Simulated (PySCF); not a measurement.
# C2HF2Si (SMILES C#C[Si](F)F): NEVPT2(3,5)/cc-pVDZ

Aim: the vertical ionisation energy of C2HF2Si at NEVPT2(3,5)/cc-pVDZ, from 2 runs. 

The results are computed with PySCF 2.14.0.

2 further runs of the same task are left out: 2 set aside as unsound or not needed.

## Step 1: The system as given

C2HF2Si: 6 atoms, total charge 0, spin state doublet. SMILES: `C#C[Si](F)F`. Geometry: relaxed at PBE0-D4/def2-TZVP.

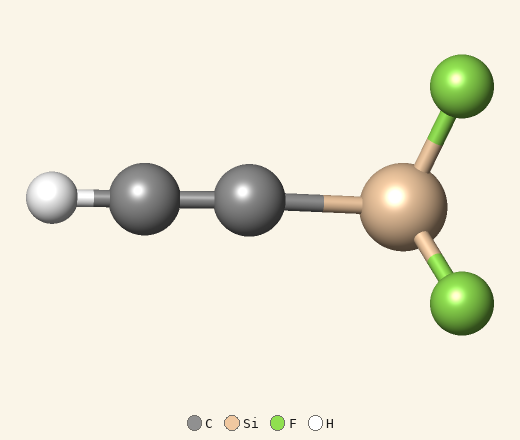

Viewed from a chosen angle; carbon grey, silicon light orange, fluorine green, hydrogen white.

## Step 2: A single-point energy at NEVPT2(3,5)/cc-pVDZ

Contents of mol.xyz:

```xyz
6
C2HF2Si
C     -0.085900     0.313400     1.696400
C     -0.084900     0.112400     0.506300
Si    -0.336300    -0.088600    -1.273300
F     -0.156000    -1.617200    -1.664300
F      0.771500     0.732700    -2.060700
H     -0.066400     0.483200     2.749300
```

Contents of calc.py:

```python
import numpy
from pyscf import gto, scf, mp, mcscf, mrpt

system = gto.M(
    atom='mol.xyz',
    verbose=4,
    basis='cc-pvdz',
    spin=1,
    max_memory=1860,
)

mf = system.ROHF()
mf.conv_tol = 1e-10
mf.kernel()
if not mf.converged:
    mf = mf.newton().run(mf.mo_coeff, mf.mo_occ)

pt = mp.MP2(scf.addons.convert_to_uhf(mf)).run()
noons, natorbs = mcscf.addons.make_natural_orbitals(pt)
print('natural occupations', numpy.round(noons[:40], 4))
cas = mcscf.CASSCF(mf, 5, 3)
cas.fix_spin_(ss=0.75)
cas.natorb = True
cas.kernel(natorbs)
e_pt2 = mrpt.NEVPT(cas).kernel()
e_tot = cas.e_tot + e_pt2
print(f'total energy: {e_tot:.8f} hartree')
```

Started as:

```sh
$ OMP_NUM_THREADS=1 python calc.py
```

The program printed:

```text
PySCF version 2.14.0

[INPUT] num. atoms = 6
[INPUT] num. electrons = 45
[INPUT] charge = 0
[INPUT] spin (= nelec alpha-beta = 2S) = 1
[INPUT] symmetry False subgroup None
[INPUT] Mole.unit = angstrom
[INPUT] Symbol           X                Y                Z      unit          X                Y                Z       unit  Magmom
[INPUT]  1 C     -0.085900000000   0.313400000000   1.696400000000 AA   -0.162327474100   0.592240167439   3.205731397712 Bohr   0.0
[INPUT]  2 C     -0.084900000000   0.112400000000   0.506300000000 AA   -0.160437747976   0.212405216401   0.956768336867 Bohr   0.0
[INPUT]  3 Si    -0.336300000000  -0.088600000000  -1.273300000000 AA   -0.635514895691  -0.167429734636  -2.406188274409 Bohr   0.0
[INPUT]  4 F     -0.156000000000  -1.617200000000  -1.664300000000 AA   -0.294797275432  -3.056065088647  -3.145071189114 Bohr   0.0
[INPUT]  5 F      0.771500000000   0.732700000000  -2.060700000000 AA    1.457923705102   1.384602331469  -3.894158624891 Bohr   0.0
[INPUT]  6 H     -0.066400000000   0.483200000000   2.749300000000 AA   -0.125477814671   0.913115663390   5.195424034267 Bohr   0.0

nuclear repulsion = 199.348495118153
number of shells = 28
number of NR pGTOs = 152
number of NR cGTOs = 79
basis = cc-pvdz
ecp = {}

******** <class 'pyscf.scf.rohf.ROHF'> ********
method = ROHF
initial guess = minao
damping factor = 0
level_shift factor = 0
DIIS = <class 'pyscf.scf.diis.CDIIS'>
diis_start_cycle = 1
diis_space = 8
diis_damp = 0
SCF conv_tol = 1e-10
SCF conv_tol_grad = None
SCF max_cycles = 50
direct_scf = True
direct_scf_tol = 1e-13
num. doubly occ = 22  num. singly occ = 1
Set gradient conv threshold to 1e-05
init E= -564.676440047632
  HOMO = -0.139538689852296  LUMO = 0.0395140755969488  gap/eV = 4.87227
cycle= 1 E= -564.037893395175  delta_E= 0.639  |g|= 0.646  |ddm|= 1.77
  HOMO = -0.199339428329949  LUMO = 0.0871141489686167  gap/eV = 7.79480
cycle= 2 E= -564.123888809991  delta_E= -0.086  |g|= 0.385  |ddm|= 0.631
  HOMO = -0.169877700425642  LUMO = 0.109527031831453  gap/eV = 7.60299
cycle= 3 E= -564.150984977822  delta_E= -0.0271  |g|= 0.0569  |ddm|= 0.203
  HOMO = -0.162062987681566  LUMO = 0.118448521011994  gap/eV = 7.63311
cycle= 4 E= -564.152713655474  delta_E= -0.00173  |g|= 0.013  |ddm|= 0.0986
  HOMO = -0.162114330833227  LUMO = 0.118132053451641  gap/eV = 7.62589
cycle= 5 E= -564.152795380757  delta_E= -8.17e-05  |g|= 0.00661  |ddm|= 0.0219
  HOMO = -0.162744761195532  LUMO = 0.117849871519279  gap/eV = 7.63537
cycle= 6 E= -564.152807378816  delta_E= -1.2e-05  |g|= 0.00127  |ddm|= 0.00513
  HOMO = -0.162538402581259  LUMO = 0.117977444392809  gap/eV = 7.63322
cycle= 7 E= -564.152808250456  delta_E= -8.72e-07  |g|= 0.000328  |ddm|= 0.00174
  HOMO = -0.16264449264792  LUMO = 0.117991973060247  gap/eV = 7.63651
cycle= 8 E= -564.152808303551  delta_E= -5.31e-08  |g|= 6.32e-05  |ddm|= 0.000537
  HOMO = -0.162628526332315  LUMO = 0.117983048299517  gap/eV = 7.63583
cycle= 9 E= -564.15280830573  delta_E= -2.18e-09  |g|= 2.06e-05  |ddm|= 0.000151
  HOMO = -0.16263088277353  LUMO = 0.117986295125637  gap/eV = 7.63598
cycle= 10 E= -564.152808305979  delta_E= -2.49e-10  |g|= 5.93e-06  |ddm|= 4e-05
  HOMO = -0.162631071077469  LUMO = 0.117985428229116  gap/eV = 7.63596
cycle= 11 E= -564.152808306011  delta_E= -3.18e-11  |g|= 1.92e-06  |ddm|= 1.28e-05
  HOMO = -0.162630569750968  LUMO = 0.117985548362247  gap/eV = 7.63595
Extra cycle  E= -564.152808306012  delta_E= -7.96e-13  |g|= 1.07e-06  |ddm|= 3.86e-06
converged SCF energy = -564.152808306012

******** <class 'pyscf.mp.ump2.UMP2'> ********
nocc = (np.int64(23), np.int64(22)), nmo = (79, 79)
E(UMP2) = -564.858094001884  E_corr = -0.705285695871632
E(SCS-UMP2) = -564.833445630067  E_corr = -0.680637324054834
E_corr(same-spin) = -0.19119866652822
E_corr(oppo-spin) = -0.514087029343411
natural occupations [2.     1.9999 1.9999 1.9998 1.9998 1.9998 1.9996 1.9995 1.9995 1.99
 1.9897 1.9821 1.9759 1.9756 1.9747 1.9741 1.9733 1.9702 1.97   1.9625
 1.9298 1.9286 0.9991 0.0556 0.0538 0.0295 0.0251 0.0231 0.0195 0.0182
 0.018  0.0144 0.0136 0.0111 0.0101 0.0096 0.0091 0.0086 0.0081 0.0059]

******** <class 'pyscf.mcscf.mc1step.CASSCF'> ********
CAS (2e+1e, 5o), ncore = 21, nvir = 53
max_cycle_macro = 50
max_cycle_micro = 4
conv_tol = 1e-07
conv_tol_grad = None
orbital rotation max_stepsize = 0.02
orbital rotation threshold for CI restart = 0.01
augmented hessian ah_max_cycle = 30
augmented hessian ah_conv_tol = 1e-12
augmented hessian ah_linear dependence = 1e-14
augmented hessian ah_level shift = 1e-08
augmented hessian ah_start_tol = 2.5
augmented hessian ah_start_cycle = 3
augmented hessian ah_grad_trust_region = 3
kf_trust_region = 3
kf_interval = 4
ci_response_space = 4
ci_grad_trust_region = 3
with_dep4 0
natorb = True
canonicalization = True
sorting_mo_energy = False
ao2mo_level = 2
internal_rotation = False
******** <class 'pyscf.fci.addons.SpinPenaltyFCISolver'> ********
max. cycles = 50
conv_tol = 1e-08
davidson only = True
linear dependence = 1e-12
level shift = 0.001
max iter space = 12
nroots = 1
pspace_size = 400
spin = None
CASCI E = -564.174943672831  S^2 = 0.7500000
Set conv_tol_grad to 0.000316228
macro iter   1 ( 21 JK    4 micro), CASSCF E = -564.177140220919  dE = -2.19654809e-03  S^2 = 0.7500000
               |grad[o]|=0.0376  |grad[c]|=0.00334  |ddm|=0.0104  |maxRot[o]|=0.252
macro iter   2 ( 21 JK    4 micro), CASSCF E = -564.178088686342  dE = -9.48465423e-04  S^2 = 0.7500000
               |grad[o]|=0.0154  |grad[c]|=0.00485  |ddm|=0.00173  |maxRot[o]|=0.306
macro iter   3 ( 21 JK    4 micro), CASSCF E = -564.178720780281  dE = -6.32093939e-04  S^2 = 0.7500000
               |grad[o]|=0.0104  |grad[c]|=0.00209  |ddm|=0.0011  |maxRot[o]|=0.243
macro iter   4 ( 21 JK    4 micro), CASSCF E = -564.179366262843  dE = -6.45482562e-04  S^2 = 0.7500000
               |grad[o]|=0.00755  |grad[c]|=0.00317  |ddm|=0.000896  |maxRot[o]|=0.306
macro iter   5 ( 21 JK    4 micro), CASSCF E = -564.180113288942  dE = -7.47026099e-04  S^2 = 0.7500000
               |grad[o]|=0.005  |grad[c]|=0.00293  |ddm|=0.00116  |maxRot[o]|=0.303
macro iter   6 ( 19 JK    4 micro), CASSCF E = -564.180173646029  dE = -6.03570867e-05  S^2 = 0.7500000
               |grad[o]|=0.00187  |grad[c]|=0.00054  |ddm|=0.0012  |maxRot[o]|=0.105
macro iter   7 (  6 JK    1 micro), CASSCF E = -564.180173809599  dE = -1.63570348e-07  S^2 = 0.7500000
               |grad[o]|=8.17e-05  |grad[c]|=0.000243  |ddm|=6.41e-05  |maxRot[o]|=0.00683
macro iter   8 (  4 JK    1 micro), CASSCF E = -564.180173853456  dE = -4.38570851e-08  S^2 = 0.7500000
               |grad[o]|=3.09e-05  |grad[c]|=0.000142  |ddm|=4.38e-05  |maxRot[o]|=0.00301
1-step CASSCF converged in   8 macro (134 JK  26 micro) steps
CASSCF canonicalization
Natural occ [1.93532669e+00 9.99224820e-01 6.12668536e-02 3.33282526e-03
 8.48811893e-04]
Natural orbital (expansion on meta-Lowdin AOs) in CAS space
               #1        #2        #3        #4        #5
0 C 1s           0.00000  -0.00010   0.00000  -0.00000   0.00005
0 C 2s           0.00001   0.02185   0.00003   0.00095   0.12014
0 C 3s          -0.00000  -0.00432   0.00003  -0.00063   0.00498
0 C 2px         -0.26023   0.14241  -0.27188   0.00968   0.39054
0 C 2py         -0.63048  -0.05834  -0.65903   0.02127  -0.15954
0 C 2pz          0.10675  -0.01268   0.11131  -0.00454   0.00625
0 C 3px         -0.00151   0.01272   0.00059   0.20681  -0.04808
0 C 3py         -0.00368  -0.00410   0.00130   0.50107   0.02142
0 C 3pz          0.00061   0.00566  -0.00024  -0.08412   0.03197
0 C 3dxy         0.00176  -0.00010  -0.00103   0.01787   0.02355
0 C 3dyz         0.02257   0.00085   0.00140   0.27549  -0.03046
0 C 3dz^2       -0.00678   0.00176  -0.00049  -0.08225  -0.01208
0 C 3dxz         0.00955  -0.00082   0.00089   0.11740   0.05852
0 C 3dx2-y2     -0.00378  -0.00014  -0.00151  -0.04747  -0.01070
1 C 1s          -0.00002  -0.00006   0.00000  -0.00000  -0.00057
1 C 2s          -0.00133  -0.12162   0.00077  -0.00132   0.22089
1 C 3s          -0.00003  -0.01266   0.00001   0.00002  -0.06728
1 C 2px         -0.26738   0.03898   0.25415  -0.03582  -0.41237
1 C 2py         -0.64761   0.00406   0.61526  -0.08575   0.11382
1 C 2pz          0.11006   0.11629  -0.10423   0.01364  -0.32328
1 C 3px         -0.00373   0.03332   0.00535   0.20349  -0.02170
1 C 3py         -0.00897  -0.01250   0.01254   0.49219   0.01338
1 C 3pz          0.00158   0.00388  -0.00208  -0.08423   0.04914
1 C 3dxy         0.00316  -0.00338  -0.01055  -0.02456   0.04227
1 C 3dyz        -0.01412  -0.00219  -0.03664  -0.29286   0.03008
1 C 3dz^2        0.00425  -0.00864   0.01070   0.08933   0.02507
1 C 3dxz        -0.00698   0.00131  -0.01365  -0.12413  -0.09829
1 C 3dx2-y2      0.00655   0.00407  -0.00195   0.05096  -0.06877
2 Si 1s          0.00000  -0.00012  -0.00000  -0.00000  -0.00004
2 Si 2s          0.00001   0.00868   0.00002   0.00002  -0.00118
2 Si 3s          0.00027   0.58263   0.00120   0.00162  -0.28109
2 Si 4s         -0.00001   0.05976   0.00027   0.00036   0.12896
2 Si 2px        -0.00011  -0.00026   0.00007   0.00006  -0.00004
2 Si 2py        -0.00026   0.00008   0.00017   0.00014  -0.00004
2 Si 2pz         0.00005  -0.00011  -0.00003  -0.00003  -0.00035
2 Si 3px        -0.04565  -0.62791   0.04375   0.13308  -0.07999
2 Si 3py        -0.10948   0.20440   0.11125   0.32705  -0.04267
2 Si 3pz         0.01859  -0.25732  -0.02032  -0.05712  -0.45432
2 Si 4px         0.00277   0.04292  -0.00774   0.03040  -0.23061
2 Si 4py         0.00643  -0.01294  -0.01891   0.07469   0.08732
2 Si 4pz        -0.00100   0.02370   0.00342  -0.01318  -0.01415
2 Si 3dxy       -0.00183  -0.07205   0.00314   0.03538   0.01714
2 Si 3dyz       -0.02793  -0.01547   0.03666   0.13119  -0.08599
2 Si 3dz^2       0.00845  -0.06309  -0.01155  -0.03948  -0.05732
2 Si 3dxz       -0.01198   0.04073   0.01561   0.05020   0.18168
2 Si 3dx2-y2     0.00498   0.08706  -0.00534   0.00313   0.02586
3 F 1s          -0.00001  -0.00002   0.00000   0.00002  -0.00000
3 F 2s          -0.02298  -0.04558   0.02443   0.07177   0.00452
3 F 3s          -0.00658  -0.01152   0.00732   0.04824   0.00111
3 F 2px          0.01133   0.13976  -0.01322  -0.03368   0.01769
3 F 2py         -0.01535  -0.11684   0.02205   0.03908   0.01644
3 F 2pz         -0.02962   0.03790   0.04258   0.04508   0.08338
3 F 3px          0.00203   0.03572  -0.00181  -0.02111   0.00612
3 F 3py         -0.00224  -0.01761   0.00170   0.01168  -0.01052
3 F 3pz         -0.00269   0.01127   0.00497  -0.00101   0.04099
3 F 3dxy         0.00076   0.00367  -0.00070  -0.00347  -0.00390
3 F 3dyz         0.00060  -0.00127   0.00012   0.00227   0.00631
3 F 3dz^2        0.00156   0.00111  -0.00109  -0.00533  -0.00106
3 F 3dxz        -0.00043   0.00215   0.00030  -0.00015  -0.00130
3 F 3dx2-y2      0.00093   0.00555  -0.00089  -0.00392   0.00072
4 F 1s           0.00002  -0.00002  -0.00000  -0.00002  -0.00000
4 F 2s           0.02339  -0.04558  -0.02508  -0.07353   0.00362
4 F 3s           0.00671  -0.01152  -0.00748  -0.04929   0.00069
4 F 2px         -0.01483   0.18513   0.02036   0.04636   0.01229
4 F 2py          0.00483  -0.00189  -0.00511  -0.00670   0.00048
4 F 2pz          0.03198   0.01852  -0.04570  -0.05106   0.08492
4 F 3px         -0.00263   0.03933   0.00211   0.02355   0.01623
4 F 3py          0.00044  -0.00847  -0.00137  -0.00473   0.01465
4 F 3pz          0.00301   0.00974  -0.00490   0.00020   0.03630
4 F 3dxy         0.00109  -0.00482  -0.00088  -0.00316  -0.00249
4 F 3dyz        -0.00055  -0.00035   0.00067   0.00329  -0.00214
4 F 3dz^2       -0.00156   0.00063   0.00083   0.00363   0.00157
4 F 3dxz         0.00001   0.00451   0.00043   0.00414  -0.00523
4 F 3dx2-y2      0.00078  -0.00276  -0.00076  -0.00352   0.00416
5 H 1s           0.00004  -0.01583  -0.00005   0.00009  -0.04003
5 H 2s          -0.00002  -0.00236  -0.00001  -0.00017  -0.00625
5 H 2px         -0.00330   0.00294  -0.00415   0.02481   0.02458
5 H 2py         -0.00800  -0.00114  -0.01007   0.05992  -0.00844
5 H 2pz          0.00135   0.00011   0.00171  -0.01026   0.00733
<CAS-nat-orb|mo-hf>  22     22      -0.99765988
<CAS-nat-orb|mo-hf>  23     23       0.99995125
<CAS-nat-orb|mo-hf>  24     24      -0.78402156
<CAS-nat-orb|mo-hf>  24     28      -0.49306489
<CAS-nat-orb|mo-hf>  25     35       0.73565689
<CAS-nat-orb|mo-hf>  26     27      -0.51009910
<CAS-nat-orb|mo-hf>  26     30      -0.49635614
CASSCF energy = -564.180173853456
CASCI E = -564.180173853456  E(CI) = -2.16549283176016  S^2 = 0.7500000

******** <class 'pyscf.mrpt.nevpt2.NEVPT'> ********
NEVPT2 (2e+1e, 5o), ncore = 21, nvir = 53
root = 0
Natural occ [1.93532669e+00 9.99224820e-01 6.12668536e-02 3.33282526e-03
 8.48811893e-04]
Natural orbital (expansion on meta-Lowdin AOs) in CAS space
               #1        #2        #3        #4        #5
0 C 1s           0.00000  -0.00010   0.00000  -0.00000   0.00005
0 C 2s           0.00001   0.02185   0.00003   0.00095   0.12014
0 C 3s          -0.00000  -0.00432   0.00003  -0.00063   0.00498
0 C 2px         -0.26023   0.14241  -0.27188   0.00968   0.39054
0 C 2py         -0.63048  -0.05834  -0.65903   0.02127  -0.15954
0 C 2pz          0.10675  -0.01268   0.11131  -0.00454   0.00625
0 C 3px         -0.00151   0.01272   0.00059   0.20681  -0.04808
0 C 3py         -0.00368  -0.00410   0.00130   0.50107   0.02142
0 C 3pz          0.00061   0.00566  -0.00024  -0.08412   0.03197
0 C 3dxy         0.00176  -0.00010  -0.00103   0.01787   0.02355
0 C 3dyz         0.02257   0.00085   0.00140   0.27549  -0.03046
0 C 3dz^2       -0.00678   0.00176  -0.00049  -0.08225  -0.01208
0 C 3dxz         0.00955  -0.00082   0.00089   0.11740   0.05852
0 C 3dx2-y2     -0.00378  -0.00014  -0.00151  -0.04747  -0.01070
1 C 1s          -0.00002  -0.00006   0.00000  -0.00000  -0.00057
1 C 2s          -0.00133  -0.12162   0.00077  -0.00132   0.22089
1 C 3s          -0.00003  -0.01266   0.00001   0.00002  -0.06728
1 C 2px         -0.26738   0.03898   0.25415  -0.03582  -0.41237
1 C 2py         -0.64761   0.00406   0.61526  -0.08575   0.11382
1 C 2pz          0.11006   0.11629  -0.10423   0.01364  -0.32328
1 C 3px         -0.00373   0.03332   0.00535   0.20349  -0.02170
1 C 3py         -0.00897  -0.01250   0.01254   0.49219   0.01338
1 C 3pz          0.00158   0.00388  -0.00208  -0.08423   0.04914
1 C 3dxy         0.00316  -0.00338  -0.01055  -0.02456   0.04227
1 C 3dyz        -0.01412  -0.00219  -0.03664  -0.29286   0.03008
1 C 3dz^2        0.00425  -0.00864   0.01070   0.08933   0.02507
1 C 3dxz        -0.00698   0.00131  -0.01365  -0.12413  -0.09829
1 C 3dx2-y2      0.00655   0.00407  -0.00195   0.05096  -0.06877
2 Si 1s          0.00000  -0.00012  -0.00000  -0.00000  -0.00004
2 Si 2s          0.00001   0.00868   0.00002   0.00002  -0.00118
2 Si 3s          0.00027   0.58263   0.00120   0.00162  -0.28109
2 Si 4s         -0.00001   0.05976   0.00027   0.00036   0.12896
2 Si 2px        -0.00011  -0.00026   0.00007   0.00006  -0.00004
2 Si 2py        -0.00026   0.00008   0.00017   0.00014  -0.00004
2 Si 2pz         0.00005  -0.00011  -0.00003  -0.00003  -0.00035
2 Si 3px        -0.04565  -0.62791   0.04375   0.13308  -0.07999
2 Si 3py        -0.10948   0.20440   0.11125   0.32705  -0.04267
2 Si 3pz         0.01859  -0.25732  -0.02032  -0.05712  -0.45432
2 Si 4px         0.00277   0.04292  -0.00774   0.03040  -0.23061
2 Si 4py         0.00643  -0.01294  -0.01891   0.07469   0.08732
2 Si 4pz        -0.00100   0.02370   0.00342  -0.01318  -0.01415
2 Si 3dxy       -0.00183  -0.07205   0.00314   0.03538   0.01714
2 Si 3dyz       -0.02793  -0.01547   0.03666   0.13119  -0.08599
2 Si 3dz^2       0.00845  -0.06309  -0.01155  -0.03948  -0.05732
2 Si 3dxz       -0.01198   0.04073   0.01561   0.05020   0.18168
2 Si 3dx2-y2     0.00498   0.08706  -0.00534   0.00313   0.02586
3 F 1s          -0.00001  -0.00002   0.00000   0.00002  -0.00000
3 F 2s          -0.02298  -0.04558   0.02443   0.07177   0.00452
3 F 3s          -0.00658  -0.01152   0.00732   0.04824   0.00111
3 F 2px          0.01133   0.13976  -0.01322  -0.03368   0.01769
3 F 2py         -0.01535  -0.11684   0.02205   0.03908   0.01644
3 F 2pz         -0.02962   0.03790   0.04258   0.04508   0.08338
3 F 3px          0.00203   0.03572  -0.00181  -0.02111   0.00612
3 F 3py         -0.00224  -0.01761   0.00170   0.01168  -0.01052
3 F 3pz         -0.00269   0.01127   0.00497  -0.00101   0.04099
3 F 3dxy         0.00076   0.00367  -0.00070  -0.00347  -0.00390
3 F 3dyz         0.00060  -0.00127   0.00012   0.00227   0.00631
3 F 3dz^2        0.00156   0.00111  -0.00109  -0.00533  -0.00106
3 F 3dxz        -0.00043   0.00215   0.00030  -0.00015  -0.00130
3 F 3dx2-y2      0.00093   0.00555  -0.00089  -0.00392   0.00072
4 F 1s           0.00002  -0.00002  -0.00000  -0.00002  -0.00000
4 F 2s           0.02339  -0.04558  -0.02508  -0.07353   0.00362
4 F 3s           0.00671  -0.01152  -0.00748  -0.04929   0.00069
4 F 2px         -0.01483   0.18513   0.02036   0.04636   0.01229
4 F 2py          0.00483  -0.00189  -0.00511  -0.00670   0.00048
4 F 2pz          0.03198   0.01852  -0.04570  -0.05106   0.08492
4 F 3px         -0.00263   0.03933   0.00211   0.02355   0.01623
4 F 3py          0.00044  -0.00847  -0.00137  -0.00473   0.01465
4 F 3pz          0.00301   0.00974  -0.00490   0.00020   0.03630
4 F 3dxy         0.00109  -0.00482  -0.00088  -0.00316  -0.00249
4 F 3dyz        -0.00055  -0.00035   0.00067   0.00329  -0.00214
4 F 3dz^2       -0.00156   0.00063   0.00083   0.00363   0.00157
4 F 3dxz         0.00001   0.00451   0.00043   0.00414  -0.00523
4 F 3dx2-y2      0.00078  -0.00276  -0.00076  -0.00352   0.00416
5 H 1s           0.00004  -0.01583  -0.00005   0.00009  -0.04003
5 H 2s          -0.00002  -0.00236  -0.00001  -0.00017  -0.00625
5 H 2px         -0.00330   0.00294  -0.00415   0.02481   0.02458
5 H 2py         -0.00800  -0.00114  -0.01007   0.05992  -0.00844
5 H 2pz          0.00135   0.00011   0.00171  -0.01026   0.00733
<CAS-nat-orb|mo-hf>  22     22      -0.99765988
<CAS-nat-orb|mo-hf>  23     23       0.99995125
<CAS-nat-orb|mo-hf>  24     24      -0.78402156
<CAS-nat-orb|mo-hf>  24     28      -0.49306489
<CAS-nat-orb|mo-hf>  25     35       0.73565689
<CAS-nat-orb|mo-hf>  26     27      -0.51009910
<CAS-nat-orb|mo-hf>  26     30      -0.49635614
Sr    (-1)',   E = -0.00068244073280
Si    (+1)',   E = -0.01022908691765
Sijrs (0)  ,   E = -0.50009694755824
Sijr  (+1) ,   E = -0.05278568862515
Srsi  (-1) ,   E = -0.04027264430762
Srs   (-2) ,   E = -0.00381044350042
Sij   (+2) ,   E = -0.00659416684873
Sir   (0)' ,   E = -0.06170834250845
Nevpt2 Energy = -0.676179760999065
total energy: -564.85635361 hartree
```

Wall time 17 s (1 thread of Arm Neoverse N1, shared host); peak memory 0.27 GiB.

## Step 3: The singlet cation, same level

Contents of job.py:

```python
import numpy
from pyscf import gto, scf, mp, mcscf, mrpt

system = gto.M(
    atom='''
C     -0.085900     0.313400     1.696400
C     -0.084900     0.112400     0.506300
Si    -0.336300    -0.088600    -1.273300
F     -0.156000    -1.617200    -1.664300
F      0.771500     0.732700    -2.060700
H     -0.066400     0.483200     2.749300
''',
    charge=1,
    max_memory=1860,
    basis='cc-pvdz',
    verbose=3,
    spin=0,
)

mf = system.RHF()
mf.conv_tol = 1e-10
mf.kernel()
if not mf.converged:
    mf = mf.newton().run(mf.mo_coeff, mf.mo_occ)

pt = mp.MP2(scf.addons.convert_to_uhf(mf)).run()
noons, natorbs = mcscf.addons.make_natural_orbitals(pt)
print('natural occupations', numpy.round(noons[:40], 4))
cas = mcscf.CASSCF(mf, 5, 2)
cas.fix_spin_(ss=0.0)
cas.natorb = True
cas.kernel(natorbs)
e_pt2 = mrpt.NEVPT(cas).kernel()
e_tot = cas.e_tot + e_pt2
print('E = %.10f Eh' % e_tot)
```

Started as:

```sh
$ OMP_NUM_THREADS=1 python job.py
```

The program printed:

```text
converged SCF energy = -563.807878872859
E(UMP2) = -564.528399191898  E_corr = -0.720520319039602
E(SCS-UMP2) = -564.504337092944  E_corr = -0.696458220085355
natural occupations [2.     1.9999 1.9999 1.9998 1.9998 1.9998 1.9996 1.9996 1.9995 1.9896
 1.9894 1.9812 1.9748 1.9743 1.9724 1.9707 1.9704 1.967  1.9631 1.9573
 1.9255 1.9195 0.0605 0.0572 0.0417 0.0305 0.027  0.0259 0.0188 0.0188
 0.0159 0.0148 0.0132 0.0103 0.0096 0.0088 0.0085 0.0077 0.0057 0.0057]
CASSCF energy = -563.838880391838
CASCI E = -563.838880391838  E(CI) = -1.80516770494444  S^2 = 0.0000000
Sr    (-1)',   E = 0.00000001260582
Si    (+1)',   E = -0.01278181160324
Sijrs (0)  ,   E = -0.54086882965417
Sijr  (+1) ,   E = -0.03245314238001
Srsi  (-1) ,   E = -0.01931959424756
Srs   (-2) ,   E = -0.00119112185573
Sij   (+2) ,   E = -0.00808158630432
Sir   (0)' ,   E = -0.06142056473600
Nevpt2 Energy = -0.676116638175202
E = -564.5149970300 Eh
```

Wall time 21 s (1 thread of Arm Neoverse N1, shared host); peak memory 0.27 GiB.

(Continued in part 2 of 2.)
